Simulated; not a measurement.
Single-point calculation, with input and output: Ga4PN3

Ga4PN3 (Pmm2, 8 atoms in the cell), computed with DFT, r2SCAN, plane waves, PAW, no spin polarisation.

The structure was built on a prototype by a generator; it need not be a known phase. The geometry comes from this level: r2SCAN. It belongs to a series of runs on one base structure; here: volume -6%. Figures and captions count atoms from 1; the log counts them from 0 in places.

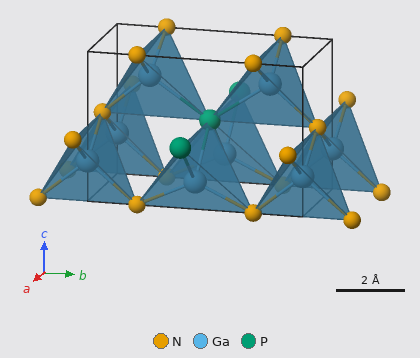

Figure 1. The structure (polyhedral view of the cell of the calculation, seen slightly off an axis; polyhedra are completed across the faces of the cell). An atom can appear more than once, as a periodic image.

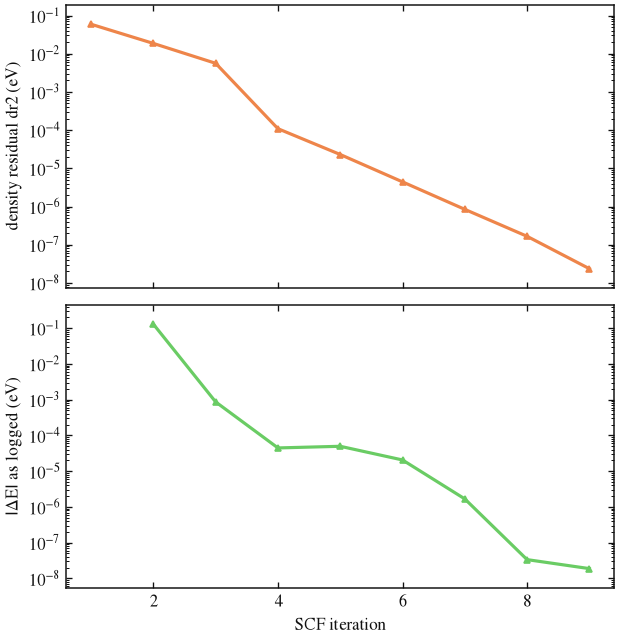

Figure 2. Convergence of the self-consistent field: density residual dr2 and size of the energy change against the SCF iteration. The residual falls at every step.

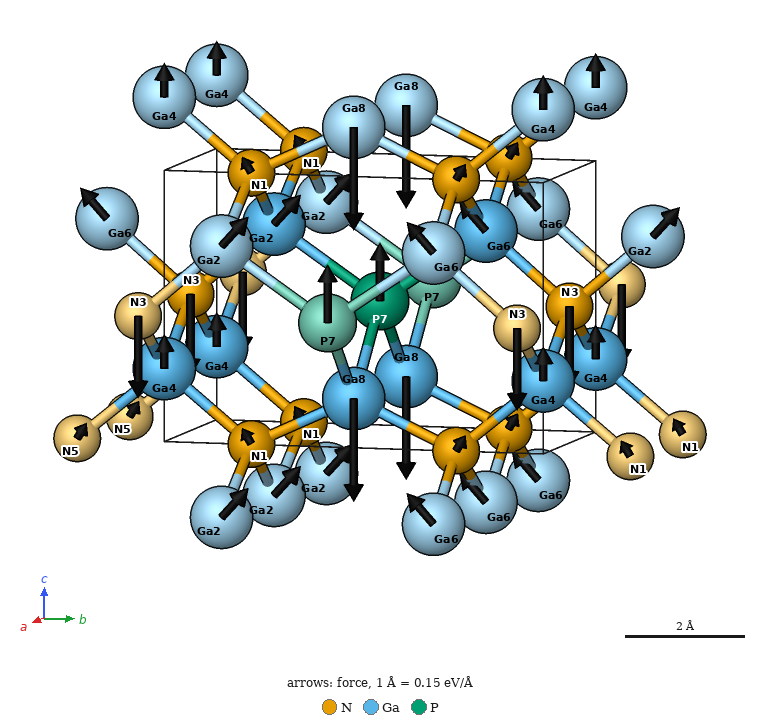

Figure 3. Forces on the atoms as black arrows (ball-and-stick view of the cell of the calculation, seen slightly off an axis; neighbours outside the cell are drawn fainter; atoms are numbered from 1 in the order of the input). The largest act on Ga8 (0.26 eV/Å); N3 (0.21 eV/Å); P7 (0.15 eV/Å); Ga2, Ga6 (0.10 eV/Å), among others. The geometry is not a stationary point of this energy.

The input and output of the run follow.

Input
```yaml
crystal:
  lattice:
    - [3.2775848724, 0.0, 0.0]
    - [0.0, 6.6184491581, 0.0]
    - [0.0, 0.0, 4.5952316]
  atoms:
    - { symbol: "N", position: [0.0, 0.229848817, 0.0015308351] }
    - { symbol: Ga, position: [0.5, 0.2203325474, 0.7711817792] }
    - { symbol: "N", position: [0.5, 0.0, 0.5031755048] }
    - { symbol: Ga, position: [0.0, 0.0, 0.2692124525] }
    - { symbol: "N", position: [0.0, 0.770151183, 0.0015308351] }
    - { symbol: Ga, position: [0.5, 0.7796674526, 0.7711817792] }
    - { symbol: P, position: [0.5, 0.5, 0.5008786958] }
    - { symbol: Ga, position: [0.0, 0.5, 0.1813081183] }
kpoints:
  mp_grid: { grid: [6, 4, 4] }
hamiltonian:
  xc: r2scan
scf:
  occupations: { method: fermi_dirac, width: 0.02 }
  n_extra_bands: 6
output:
  forces: true
  stress: true
  eigenvalues: true
```

Launched with:
```bash
dft run input.yaml --threads 2 --pin off --max-ram 3686MiB --backend cpu --events-out ev --progress --plain --runs-dir out
```

What the program printed
```
scf.n_extra_bands = 6 over 36 filled bands (N_el = 72.0): the run solves 42 bands
Engine: dft, aarch64-unknown-linux-gnu
Pseudopotentials: kind: paw
Pseudopotential: N, paw, valence charge 5, recommended cutoff 500 eV (meta_gga), N.paw
Pseudopotential: Ga, paw, valence charge 13, recommended cutoff 500 eV (meta_gga), Ga.paw
Pseudopotential: P, paw, valence charge 5, recommended cutoff 500 eV (meta_gga), P.paw
Functional definition: r2SCAN
  parameter k0 = 0.174
  parameter k1 = 0.065
  parameter a1 = 4.9479
  exchange = r2scan_x(k0 = k0, k1 = k1, a1 = a1)
  correlation = r2scan_c
Crystal: 8 atoms, lattice volume = 99.682 Å³
Basis set: ecut = 500 eV, 2519 PW (Γ), exchange–correlation on 96×200×144 points (64 copies of the dense FFT grid, shifted against one another)
Bands: 42, of which v1, the nominal top of the filled ones, is band 36 counted from 1 (35 counted from 0)
Symmetry: 4 space group operations
Space group: Pmm2 (ITA 25), of the structure as read, at distance tolerance 4.6e-5 Å
k-points: 36 of 96 (time reversal used)
Non-local potential: N, projectors of the file, l = 0: 2, l = 1: 2, l = 2: 1
Non-local potential: Ga, projectors of the file, l = 0: 2, l = 1: 2, l = 2: 3, l = 3: 1
Non-local potential: P, projectors of the file, l = 0: 2, l = 1: 2, l = 2: 2
PAW form: soft (Blöchl's): semilocal exchange-correlation on the pseudo side does not see the compensation charge
PAW frozen core: N, regenerated for the run's functional (the file was generated under x = pbe(κ = 0.804, μ = 0.2195149727645171), c = pbe(β = 0.06672455060314922))
PAW frozen core: Ga, regenerated for the run's functional (the file was generated under x = pbe(κ = 0.804, μ = 0.2195149727645171), c = pbe(β = 0.06672455060314922))
PAW frozen core: P, regenerated for the run's functional (the file was generated under x = pbe(κ = 0.804, μ = 0.2195149727645171), c = pbe(β = 0.06672455060314922))
PAW one-centre angular grid: N, 302 points (default); XC on 160 Gauss nodes
PAW one-centre angular grid: Ga, 590 points (default); XC on 160 Gauss nodes
PAW one-centre angular grid: P, 302 points (default); XC on 160 Gauss nodes
Initial density: superposition of atomic densities (neutral atoms: chi_scale 0, normalization atom), corrected by the library's trained network
Initial wavefunctions: pseudopotential atomic-orbital guess
Functional: x = r2scan, c = r2scan; τ floored in thin density (d = 2e-4 eV/Å³)
SCF iter   1: F=—  HF=-17077.858848 eV  |F-HF|=—  |Δ(HF+E_count)|=         —  Δρ=1.14e-2  dr2=5.91e-2  dr2_τ=3.01e-1  ethr=1.77e-3  ⟨swp⟩=8.4  Hψ=6348  notcnv=0
preconditioner: auto → Resta (q_TF=auto, 2.584 Å⁻¹)  ε∞=4.8  [insulator: Δε(μ)=0.766 eV  Ē_g=16.234 eV  σ=0.020 eV  W_gap=0.64  n_scr=32 (ndim 8)  ℏωp=31.6 eV  f_vac=0.000  D(μ)=0.76/eV (n_scr^D=2)  ε∞_Penn≈4.8]
SCF iter   2: F=—  HF=-17077.987815 eV  |F-HF|=—  |Δ(HF+E_count)|=   1.29e-1  Δρ=5.23e-3  dr2=1.86e-2  dr2_τ=5.98e-4  ethr=8.21e-5  ⟨swp⟩=3.0  Hψ=3419  notcnv=0  defer=56
SCF iter   3: F=—  HF=-17077.986951 eV  |F-HF|=—  |Δ(HF+E_count)|=   8.65e-4  Δρ=3.38e-3  dr2=5.61e-3  dr2_τ=1.80e-4  ethr=2.58e-5  ⟨swp⟩=3.1  Hψ=2872  notcnv=0  defer=56
SCF iter   4: F=—  HF=-17077.986995 eV  |F-HF|=—  |Δ(HF+E_count)|=   4.47e-5  Δρ=3.48e-4  dr2=1.09e-4  dr2_τ=4.28e-5  ethr=7.79e-6  ⟨swp⟩=2.4  Hψ=2397  notcnv=0  defer=56
SCF iter   5: F=—  HF=-17077.987045 eV  |F-HF|=—  |Δ(HF+E_count)|=   4.97e-5  Δρ=1.92e-4  dr2=2.30e-5  dr2_τ=1.46e-6  ethr=1.52e-7  ⟨swp⟩=2.0  Hψ=2753  notcnv=0  defer=56
SCF iter   6: F=—  HF=-17077.987066 eV  |F-HF|=—  |Δ(HF+E_count)|=   2.06e-5  Δρ=7.08e-5  dr2=4.42e-6  dr2_τ=1.02e-7  ethr=3.19e-8  ⟨swp⟩=2.0  Hψ=2673  notcnv=0  defer=56
SCF iter   7: F=—  HF=-17077.987064 eV  |F-HF|=—  |Δ(HF+E_count)|=   1.68e-6  Δρ=2.71e-5  dr2=8.43e-7  dr2_τ=3.15e-8  ethr=6.14e-9  ⟨swp⟩=2.0  Hψ=2747  notcnv=0  defer=56
SCF iter   8: F=—  HF=-17077.987064 eV  |F-HF|=—  |Δ(HF+E_count)|=   3.37e-8  Δρ=1.34e-5  dr2=1.66e-7  dr2_τ=1.46e-8  ethr=1.17e-9  ⟨swp⟩=2.1  Hψ=2754  notcnv=0  defer=56
SCF iter   9: F=-17077.987064 eV  HF=-17077.987064 eV  |F-HF|=8.72e-9  |Δ(HF+E_count)|=   1.89e-8  Δρ=4.94e-6  dr2=2.36e-8  dr2_τ=2.67e-10  ethr=1.39e-10  ⟨swp⟩=10.9  Hψ=5818  notcnv=0
SCF 1 converged in 9 iterations: F = -17077.987064 eV  dr2 = 2.36e-8
  greatest PAW one-centre occupation: 0.995 electrons in one spin orbital (limit 2), on the Ga atom at site 3 (counted from 0), in its partial waves of l = 2
SCF converged after 9 iterations
Free energy (F): -17077.987064 eV
Harris-Foulkes:  -17077.987064 eV  (|F-HF|=8.72e-9)
Internal energy: -17077.986438 eV  (E = F + TS)
E sigma→0 (E₀):  -17077.986751 eV
Entropy (-TS):   -0.000626 eV (-0.078 meV/atom)
Fermi energy:    11.193497 eV
--- Per-component energies (eV) ---
  E_band       = -63.332540
  E_kinetic    = 935.108619
  E_local      = -8083.481076  (includes V_loc(G=0)·N_el)
  E_nonlocal   = 1890.440026
  E_hartree    = 3756.071044
  E_xc         = -490.239815
  E_vxc        = -561.145164  (∫ρ·V_xc dr)
  E_paw        = -8989.822490  (= ΣΔE_a)
  E_vpaw       = -1786.113987  (= ΣTr[D̂ρ^β])
  E_aug_tail   = -0.000121  (compensation charges beyond the density's cutoff)
  E_vtau       = 29.712678  (kinetic-family band-sum trace: ∫τ·v_τ [+ j·A + Jᵃ·Aᵃ] dr)
  E_ewald      = -6093.270810
  E_core_change = -2.791815  (= ΣΔE_core)
  E_smearing   = -0.000626  (= −TS)
  E_closure    = 0.000000  (closes the sum)
  Σ components = -17077.987064   (vs F -17077.987064, Δ=0.00e0)
--- Forces (eV/Å), atoms counted from 1 ---
  atom   1  N     -0.00000000    -0.02497704     0.04046984
  atom   2  Ga    -0.00000000     0.07095325     0.07736642
  atom   3  N      0.00000000    -0.00000000    -0.20995378
  atom   4  Ga     0.00000000    -0.00000000     0.08842585
  atom   5  N      0.00000000     0.02497704     0.04046984
  atom   6  Ga    -0.00000000    -0.07095325     0.07736642
  atom   7  P      0.00000000     0.00000000     0.14920422
  atom   8  Ga     0.00000000    -0.00000000    -0.26332582
  max |Σ_I F_I| component: 2.30e-5 eV/Å
--- Stress (GPa, compression-positive) ---
       11.060178      -0.000000      -0.000000
       -0.000000      11.193348       0.000000
       -0.000000       0.000000      10.923929
  P = ⅓ Tr σ = 11.0592 GPa (110.592 kbar)
--- Band table (eV; the first three rows and the last of 36) ---
  k-point 0: bands = ["-7.2926", "-6.4678", "-6.4502", "-4.7678", "-4.6776", "-4.6698", "-4.6551", "-4.6171", "-4.5769", "-4.5635", "-4.5229", "-4.4899", "-4.4092", "-4.4055", "-4.3915", "-4.3689", "-4.3646", "-4.3476", "-4.3412", "-4.3368", "-4.2661", "-3.4333", "-3.0700", "-1.2437", "3.0402", "3.9954", "4.2492", "5.9631", "6.2465", "6.3567", "6.5044", "7.8693", "8.5453", "9.6031", "9.7731", "11.1106", "11.2131", "12.9498", "14.8418", "15.6975", "15.7624", "16.9184"]
  k-point 1: bands = ["-7.1305", "-6.5423", "-6.4543", "-4.7795", "-4.6479", "-4.6368", "-4.6234", "-4.5920", "-4.5807", "-4.5464", "-4.5243", "-4.5049", "-4.4364", "-4.4353", "-4.3732", "-4.3590", "-4.3518", "-4.3299", "-4.3298", "-4.3191", "-4.2703", "-3.3521", "-3.2791", "-1.4783", "2.7478", "3.0856", "4.0532", "6.6680", "6.7867", "7.4659", "7.5473", "7.8976", "8.1278", "8.2652", "9.3487", "10.9664", "12.4896", "13.6690", "14.3074", "15.1920", "16.0657", "17.1184"]
  k-point 2: bands = ["-6.8314", "-6.7475", "-6.4583", "-4.7904", "-4.6210", "-4.6206", "-4.5815", "-4.5794", "-4.5659", "-4.5364", "-4.5324", "-4.4921", "-4.4831", "-4.4764", "-4.3543", "-4.3516", "-4.3189", "-4.3127", "-4.3053", "-4.2718", "-4.0906", "-3.8408", "-3.2624", "-1.4378", "1.8377", "2.4849", "5.4686", "6.5251", "7.2523", "7.3287", "7.6087", "7.9263", "8.1595", "8.6373", "9.1186", "10.8677", "13.2075", "13.7406", "14.1704", "15.4741", "16.1297", "16.8894"]
  k-point 35: bands = ["-6.5987", "-6.4017", "-6.3658", "-4.8723", "-4.5945", "-4.5904", "-4.5731", "-4.5715", "-4.5578", "-4.4718", "-4.4677", "-4.4663", "-4.4179", "-4.4114", "-4.3564", "-4.3548", "-4.3454", "-4.3261", "-4.3034", "-4.2895", "-3.1192", "-2.9529", "-2.8005", "0.1931", "2.3567", "2.7086", "2.8267", "3.3651", "5.7520", "5.9488", "6.5035", "6.7881", "7.5128", "7.5453", "7.9479", "7.9646", "14.0847", "15.3941", "15.6123", "16.2614", "16.9615", "17.0045"]
```

Summary

| quantity | value |
| --- | --- |
| outcome | converged |
| space group (tolerance 0.01 Å) | Pmm2 (25) |
| electrons treated | 72 |
| free energy | −17077.9871 eV |
| Fermi energy | 11.193 eV |
| band gap | 0.05 eV |
| pressure | 11.06 GPa |
| largest force (length of the vector) | 0.263 eV/Å |
| hardware | 2 threads of Arm Neoverse V1, 24 GiB of memory available, shared host |
| wall time | 19 s (CPU time 38 s) |
| peak memory | 0.55 GiB |

Remarks

The cell is under a pressure of 11.1 GPa at this level, so it is not at its equilibrium volume.
